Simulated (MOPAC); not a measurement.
Frequency calculation, with input and output: CH₅NSSi (part 1 of 3)

CH₅NSSi, computed with PM6-D3H4, closed shell, dispersion D3H4 (MOPAC 23.2.5).

The geometry was optimised with PM6-D3H4.

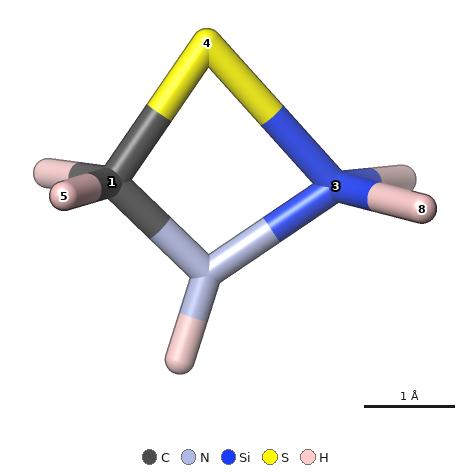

**Figure 1.** The input geometry (stick view, seen on its broad side; atoms are numbered from 1 in the order of the input). Bond lengths as drawn: C–H 1.12 Å, C–N 1.49 Å, C–S 1.87 Å, H–N 1.01 Å, H–Si 1.46 Å, N–Si 1.73 Å and S–Si 2.17 Å.

### The input (mol.mop)
```
pm6-d3h4 thermo precise force aux(precision=6) t=10m threads=1
job CH5NSSi
C1N[SiH2]S1
C      0.000000 +1     0.000000 +1     0.000000 +1
N      1.490113 +1     0.000000 +1     0.000000 +1
Si     1.845575 +1     1.691283 +1     0.000000 +1
S     -0.323085 +1     1.843560 +1    -0.000651 +1
H     -0.428163 +1    -0.452656 +1     0.926155 +1
H     -0.428272 +1    -0.453266 +1    -0.925813 +1
H      1.946845 +1    -0.898566 +1    -0.000450 +1
H      2.518038 +1     2.214940 +1     1.185630 +1
H      2.519308 +1     2.214306 +1    -1.185169 +1
```

Command:
```bash
mopac mol.mop
```

### Output
```
MOPAC v23.2.5
PM6-D3H4 CALCULATION RESULTS

 *  PM6-D3H4   - CORRECT DISPERSION AND HYDROGEN BOND TERMS USING THE D3H4 METHOD
 *  PRECISE    - TIGHTER CRITERIA TO BE USED
 *  FORCE      - FORCE CALCULATION SPECIFIED
 *  THREADS=1  - MULTI-THREADING NOT USED
 *  AUX        - OUTPUT AUXILIARY INFORMATION
 *  THERMO     - THERMODYNAMIC QUANTITIES TO BE CALCULATED
pm6-d3h4 thermo precise force aux(precision=6) t=10m threads=1
 job CH5NSSi
 C1N[SiH2]S1
   ATOM   CHEMICAL          X               Y               Z
  NUMBER   SYMBOL      (ANGSTROMS)     (ANGSTROMS)     (ANGSTROMS)

     1       C          0.00000000  *   0.00000000  *   0.00000000  *
     2       N          1.49011300  *   0.00000000  *   0.00000000  *
     3      Si          1.84557500  *   1.69128300  *   0.00000000  *
     4       S         -0.32308500  *   1.84356000  *  -0.00065100  *
     5       H         -0.42816300  *  -0.45265600  *   0.92615500  *
     6       H         -0.42827200  *  -0.45326600  *  -0.92581300  *
     7       H          1.94684500  *  -0.89856600  *  -0.00045000  *
     8       H          2.51803800  *   2.21494000  *   1.18563000  *
     9       H          2.51930800  *   2.21430600  *  -1.18516900  *

          CARTESIAN COORDINATES

    NO.       ATOM           X           Y           Z

     1         C          0.0000      0.0000      0.0000
     2         N          1.4901      0.0000      0.0000
     3        Si          1.8456      1.6913      0.0000
     4         S         -0.3231      1.8436     -0.0007
     5         H         -0.4282     -0.4527      0.9262
     6         H         -0.4283     -0.4533     -0.9258
     7         H          1.9468     -0.8986     -0.0005
     8         H          2.5180      2.2149      1.1856
     9         H          2.5193      2.2143     -1.1852

           Empirical Formula: C H5 N Si S  =     9 atoms

      MOLECULAR POINT GROUP   :   Cs

      RHF CALCULATION, NO. OF DOUBLY OCCUPIED LEVELS = 12

          HEAT OF FORMATION =      -6.119370 KCALS/MOLE

          CARTESIAN COORDINATE DERIVATIVES

   NUMBER  ATOM         X            Y            Z

     1       C     -0.019685    -0.000601     0.004444
     2       N      0.022749     0.018977     0.003824
     3      Si     -0.002371    -0.018397    -0.002496
     4       S      0.004057    -0.013434    -0.002520
     5       H      0.001012    -0.000903    -0.005763
     6       H     -0.009844     0.000469     0.002160
     7       H     -0.005094     0.001949    -0.004972
     8       H      0.003374     0.010303     0.000952
     9       H      0.005803     0.001638     0.004369

 DIPOLE           X         Y         Z       TOTAL
 POINT-CHG.     2.531    -1.246     0.001     2.821
 HYBRID        -1.022    -0.747    -0.001     1.266
 SUM            1.509    -1.993     0.000     2.500

          GRADIENT NORM =   0.04710

          MOLECULAR WEIGHT =   91.20

          ROTATIONAL CONSTANTS IN CM(-1)

          A =    0.22902708   B =    0.16746314   C =    0.10207581

           PRINCIPAL MOMENTS OF INERTIA IN UNITS OF 10**(-40)*GRAM-CM**2

          A =      122.2246   B =      167.1577   C =      274.2349

          ORIENTATION OF MOLECULE IN FORCE CALCULATION

    NO.       ATOM         X         Y         Z

     1          C      -0.7513   -1.1979    0.0002
     2          N       0.7388   -1.1979    0.0002
     3         Si       1.0942    0.4934    0.0002
     4          S      -1.0744    0.6457   -0.0004
     5          H      -1.1795   -1.6505    0.9264
     6          H      -1.1796   -1.6512   -0.9256
     7          H       1.1955   -2.0965   -0.0002
     8          H       1.7667    1.0171    1.1859
     9          H       1.7680    1.0164   -1.1849

    FIRST DERIVATIVES WILL BE USED IN THE CALCULATION OF SECOND DERIVATIVES

          ESTIMATED TIME TO COMPLETE CALCULATION =        1.69 SECONDS

    FOR POINT-GROUP Cs   THERE ARE   2 UNIQUE SYMMETRY FUNCTIONS.

 STEP:   1 TIME =     0.02 SECS, INTEGRAL =      0.02 TIME LEFT:    599.97
 STEP:   2 TIME =     0.02 SECS, INTEGRAL =      0.04 TIME LEFT:    599.95
 STEP:   3 TIME =     0.03 SECS, INTEGRAL =      0.07 TIME LEFT:    599.91
 STEP:   4 TIME =     0.02 SECS, INTEGRAL =      0.09 TIME LEFT:    599.89
 STEP:   5 TIME =     0.02 SECS, INTEGRAL =      0.12 TIME LEFT:    599.87
 STEP:   6 TIME =     0.02 SECS, INTEGRAL =      0.14 TIME LEFT:    599.84
 STEP:   7 TIME =     0.03 SECS, INTEGRAL =      0.17 TIME LEFT:    599.81
 STEP:   8 TIME =     0.02 SECS, INTEGRAL =      0.19 TIME LEFT:    599.80
 STEP:   9 TIME =     0.03 SECS, INTEGRAL =      0.22 TIME LEFT:    599.77
 STEP:  10 TIME =     0.02 SECS, INTEGRAL =      0.24 TIME LEFT:    599.74
 STEP:  11 TIME =     0.02 SECS, INTEGRAL =      0.27 TIME LEFT:    599.72
 STEP:  12 TIME =     0.04 SECS, INTEGRAL =      0.30 TIME LEFT:    599.68
 STEP:  13 TIME =     0.02 SECS, INTEGRAL =      0.33 TIME LEFT:    599.66
 STEP:  14 TIME =     0.02 SECS, INTEGRAL =      0.35 TIME LEFT:    599.63
 STEP:  15 TIME =     0.02 SECS, INTEGRAL =      0.38 TIME LEFT:    599.61
 STEP:  16                       INTEGRAL =      0.38 TIME LEFT:    599.61
 STEP:  17                       INTEGRAL =      0.38 TIME LEFT:    599.61
 STEP:  18                       INTEGRAL =      0.38 TIME LEFT:    599.61
 STEP:  19 TIME =     0.02 SECS, INTEGRAL =      0.40 TIME LEFT:    599.59
 STEP:  20 TIME =     0.02 SECS, INTEGRAL =      0.41 TIME LEFT:    599.57
 STEP:  21 TIME =     0.02 SECS, INTEGRAL =      0.44 TIME LEFT:    599.55
 STEP:  22 TIME =     0.02 SECS, INTEGRAL =      0.46 TIME LEFT:    599.52
 STEP:  23 TIME =     0.02 SECS, INTEGRAL =      0.48 TIME LEFT:    599.50
 STEP:  24 TIME =     0.02 SECS, INTEGRAL =      0.51 TIME LEFT:    599.48
 STEP:  25                       INTEGRAL =      0.51 TIME LEFT:    599.48
 STEP:  26                       INTEGRAL =      0.51 TIME LEFT:    599.48
 STEP:  27                       INTEGRAL =      0.51 TIME LEFT:    599.48

(To convert to Hartree/Bohr^2, multiply by (10^(-21) x N x a0^2)/(4.184 x 627.51) =  0.0642)

           FORCE MATRIX IN MILLIDYNES/ANGSTROM

                  C  1       N  2      Si  3       S  4       H  5       H  6
 ------------------------------------------------------------------------------
     C    1  10.139273
     N    2   4.260592  11.259901
    Si    3   0.849342   4.191196   8.842905
     S    4   1.950369   0.952042   1.992087   4.369453
     H    5   3.274967   0.685660   0.092745   0.487858   4.142393
     H    6   3.274958   0.685517   0.092744   0.487605   0.535898   4.142393
     H    7   0.622195   3.977422   0.353904   0.051134   0.034612   0.034603
     H    8   0.048280   0.167168   2.660108   0.113113   0.004011   0.011845
     H    9   0.048210   0.167283   2.660175   0.113069   0.011811   0.003994

                  H  7       H  8       H  9
 ------------------------------------------
     H    7   4.530128
     H    8   0.017229   2.666221
     H    9   0.017286   0.229374   2.666221

          HEAT OF FORMATION =      -6.119370 KCALS/MOLE

          ZERO POINT ENERGY      36.015 KCAL/MOL

           NORMAL COORDINATE ANALYSIS (Total motion = 1 Angstrom)

   Root No.       1         2         3         4         5         6         7         8

                 1 A"      1 A'      2 A"      3 A"      2 A'      4 A"      3 A'      4 A'

                 154.9     392.5     409.2     455.9     484.4     553.6     700.0     767.1

           1   -0.0000   -0.1048   -0.0000   -0.0000   -0.0474   -0.0000   -0.0138    0.0102
           2    0.0000   -0.0305    0.0000    0.0000   -0.0756    0.0000    0.1178    0.0794
           3    0.0715   -0.0000    0.0141    0.0059    0.0000   -0.0037   -0.0000   -0.0000
           4    0.0000   -0.1113    0.0000    0.0000   -0.0546   -0.0000    0.0127    0.0065
           5   -0.0000    0.0708   -0.0000   -0.0000   -0.0076    0.0000   -0.0191    0.0433
           6   -0.0661   -0.0000   -0.0252   -0.0435   -0.0000    0.0597   -0.0000   -0.0000
           7   -0.0000    0.0920   -0.0000    0.0000   -0.1116    0.0000    0.0072   -0.0385
           8    0.0000    0.0572    0.0000   -0.0000    0.0472   -0.0000   -0.0093   -0.0021
           9    0.0235    0.0000    0.0082   -0.0150   -0.0000   -0.0391    0.0000   -0.0000
          10    0.0000    0.0067    0.0000   -0.0000    0.1534   -0.0000    0.0078    0.0155
          11   -0.0000   -0.0705   -0.0000    0.0000   -0.0147    0.0000   -0.0425   -0.0350
          12   -0.0261    0.0000   -0.0114    0.0110    0.0000    0.0061    0.0000    0.0000
          13    0.0866   -0.0874    0.0185    0.0130   -0.0661   -0.0280   -0.0234    0.0096
          14    0.0641   -0.0502    0.0100   -0.0033   -0.0486   -0.0103    0.0943    0.0573
          15    0.1440   -0.0020    0.0273    0.0091    0.0004   -0.0213   -0.0052   -0.0020
          16   -0.0867   -0.0874   -0.0185   -0.0130   -0.0661    0.0280   -0.0234    0.0096
          17   -0.0640   -0.0502   -0.0099    0.0033   -0.0486    0.0103    0.0944    0.0573
          18    0.1440    0.0020    0.0273    0.0091   -0.0004   -0.0213    0.0051    0.0020
          19    0.0000   -0.0697   -0.0001   -0.0001    0.0022    0.0000   -0.1104    0.0073
          20   -0.0000    0.0875    0.0000    0.0001    0.0226   -0.0000   -0.0775    0.0461
          21   -0.2137   -0.0000    0.2601    0.3722   -0.0000   -0.1536   -0.0000   -0.0000
          22   -0.0717    0.1314    0.1969   -0.2354   -0.1586   -0.1269   -0.1519    0.1706
          23   -0.0457    0.0216   -0.2343    0.0298    0.1164   -0.2667    0.1817   -0.2686
          24    0.0843   -0.0026    0.0003    0.1061   -0.0044    0.1520    0.0054   -0.0036
          25    0.0716    0.1314   -0.1969    0.2354   -0.1587    0.1268   -0.1519    0.1706
          26    0.0457    0.0216    0.2343   -0.0297    0.1164    0.2668    0.1817   -0.2686
          27    0.0843    0.0027    0.0001    0.1062    0.0043    0.1520   -0.0055    0.0038

   Root No.       9        10        11        12        13        14        15        16

                 5 A"      5 A'      6 A'      6 A"      7 A'      8 A'      9 A'     10 A'

                 861.6     895.2     981.0    1047.2    1161.7    1187.6    1309.6    1362.9

           1    0.0000   -0.0173   -0.0136   -0.0000    0.1504    0.0475    0.0029   -0.0467
           2   -0.0000   -0.0045    0.0029    0.0000    0.0094   -0.0241    0.0593   -0.0148
           3   -0.0840    0.0000   -0.0000    0.0526    0.0000    0.0000   -0.0000   -0.0000
           4   -0.0000    0.0019    0.0066    0.0000   -0.1302   -0.0290   -0.0496   -0.0112
           5    0.0000    0.1092    0.0391   -0.0000    0.0226    0.0005   -0.0587   -0.0157
           6    0.0133   -0.0000   -0.0000   -0.0344   -0.0000   -0.0000   -0.0000   -0.0000
           7    0.0000    0.0067   -0.0173    0.0000   -0.0022    0.0023    0.0035    0.0000
           8   -0.0000   -0.0552   -0.0376   -0.0000   -0.0111   -0.0070    0.0070    0.0033
           9    0.0001    0.0000   -0.0000   -0.0004    0.0000    0.0000   -0.0000   -0.0000
          10   -0.0000    0.0065    0.0019    0.0000    0.0017   -0.0027   -0.0001    0.0009
          11    0.0000    0.0025    0.0012    0.0000   -0.0010   -0.0065    0.0007   -0.0020
          12    0.0150   -0.0000    0.0000    0.0025   -0.0000    0.0000    0.0000    0.0000
          13    0.0235    0.0497    0.0230   -0.4025    0.1601   -0.1606    0.0808    0.3168
          14    0.4002   -0.0575   -0.0294    0.1330   -0.0507    0.2560   -0.1565    0.1763
          15    0.1555    0.0012   -0.0002   -0.0938    0.0011    0.0391   -0.0545    0.2415
          16   -0.0235    0.0497    0.0230    0.4025    0.1601   -0.1606    0.0808    0.3169
          17   -0.4001   -0.0575   -0.0294   -0.1330   -0.0507    0.2560   -0.1565    0.1762
          18    0.1556   -0.0011    0.0002   -0.0936   -0.0010   -0.0392    0.0546   -0.2414
          19   -0.0000    0.1048    0.0568    0.0000   -0.2677    0.2040    0.4136    0.0451
          20    0.0000    0.1606    0.0646   -0.0000   -0.0647    0.1204    0.1871    0.0139
          21    0.0210    0.0000    0.0000   -0.0270   -0.0000    0.0000    0.0001    0.0000
          22    0.0001   -0.2088    0.1948    0.0042   -0.0141   -0.0127   -0.0073    0.0017
          23   -0.0028   -0.0252    0.2126   -0.0061    0.0405    0.0249    0.0086   -0.0016
          24    0.0018    0.1008   -0.2337   -0.0007   -0.0174   -0.0055    0.0117    0.0032
          25   -0.0001   -0.2088    0.1947   -0.0042   -0.0141   -0.0128   -0.0073    0.0017
          26    0.0028   -0.0253    0.2126    0.0061    0.0405    0.0249    0.0086   -0.0016
          27    0.0018   -0.1009    0.2337   -0.0007    0.0174    0.0055   -0.0117   -0.0032

   Root No.      17        18        19        20        21

                 7 A"     11 A'      8 A"     12 A'     13 A'

                2140.6    2149.5    2623.9    2735.6    2819.3

           1    0.0000    0.0005    0.0000   -0.0236    0.0018
           2   -0.0000   -0.0000   -0.0000   -0.0249   -0.0033
           3    0.0001   -0.0000   -0.0579   -0.0000    0.0000
           4    0.0000    0.0009    0.0000   -0.0049    0.0268
           5    0.0000    0.0027   -0.0000    0.0002   -0.0552
           6   -0.0001    0.0000   -0.0023   -0.0000    0.0000
           7    0.0000   -0.0166   -0.0000   -0.0003    0.0004
           8   -0.0000   -0.0139    0.0000   -0.0001   -0.0002
           9   -0.0281    0.0000   -0.0001    0.0000   -0.0000
          10   -0.0000    0.0002   -0.0000    0.0001   -0.0002
          11   -0.0000    0.0001   -0.0000   -0.0014    0.0002
          12   -0.0000   -0.0000   -0.0006   -0.0000   -0.0000
          13   -0.0003   -0.0011   -0.1983    0.1744    0.0086
          14   -0.0000    0.0002   -0.2047    0.1790    0.0065
          15   -0.0004    0.0007    0.3726   -0.3977   -0.0149
          16    0.0003   -0.0011    0.1981    0.1743    0.0086
          17    0.0000    0.0002    0.2048    0.1791    0.0065
          18   -0.0004   -0.0007    0.3726    0.3977    0.0149
          19    0.0000   -0.0037    0.0000    0.0067   -0.4191
          20    0.0000    0.0005    0.0000   -0.0163    0.7914
          21   -0.0004    0.0000   -0.0003    0.0000   -0.0002
          22    0.2240    0.2218   -0.0000    0.0008    0.0007
          23    0.1748    0.1736    0.0003    0.0003    0.0002
          24    0.3931    0.3938    0.0001    0.0005   -0.0006
          25   -0.2242    0.2220    0.0000    0.0008    0.0007
          26   -0.1747    0.1735   -0.0003    0.0003    0.0002
          27    0.3930   -0.3938    0.0001   -0.0005    0.0006

           MASS-WEIGHTED COORDINATE ANALYSIS (NORMAL COORDINATES)

   Root No.       1         2         3         4         5         6         7         8

                 1 A"      1 A'      2 A"      3 A"      2 A'      4 A"      3 A'      4 A'
```

The MOPAC run behind this (9 atoms in its input) took 0.54 s (wall time) on one thread of Arm Neoverse V1. The host was shared, so the time is rough.
